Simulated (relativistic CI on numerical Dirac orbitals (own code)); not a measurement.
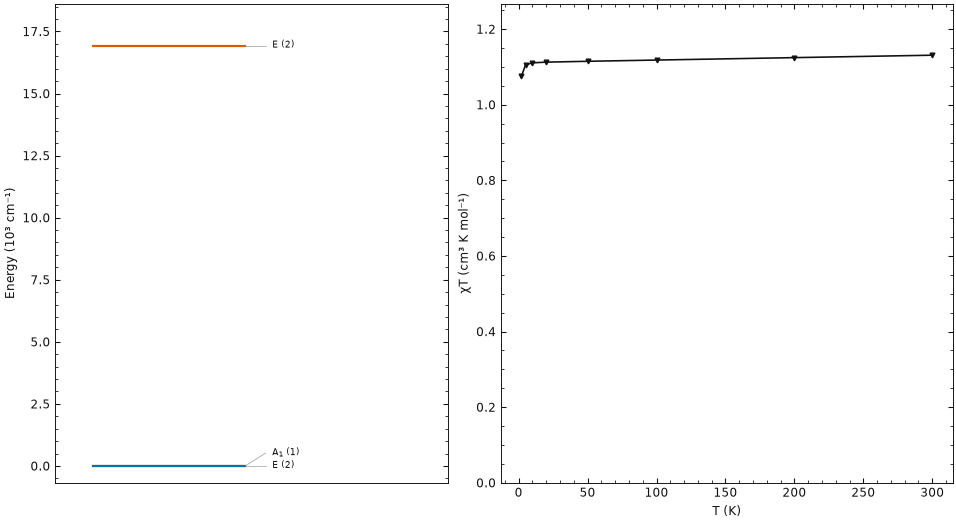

Cu³⁺ (3d⁸) in a field of D3d symmetry with 10Dq = 32,450, Dσ = 740, Dτ = −10 cm⁻¹. Labels give the double-group representation and, in brackets, the degeneracy; the lowest 3 of 30 levels are drawn. Method of calculation: relativistic configuration interaction, KLI exchange-only orbitals, Breit term, model QED, valence Slater integrals scaled by 0.75. One open-shell configuration in a parametric field without covalency; powder susceptibility by Van Vleck's formula.

### What are the ground level and the first gap?

The free ion's lowest level is ³F₄. The ground level is E, a doublet, with total spin S = 1.00 (from expectation values). The next level lies at 1.2 cm⁻¹ (A₁). The field lowers the ground state by 37,600 cm⁻¹ against the free ion. χT is 1.08 cm³ K mol⁻¹ at 2 K, 1.11 at 50 K and 1.13 at 300 K, an effective moment of 3.01 μB at room temperature.
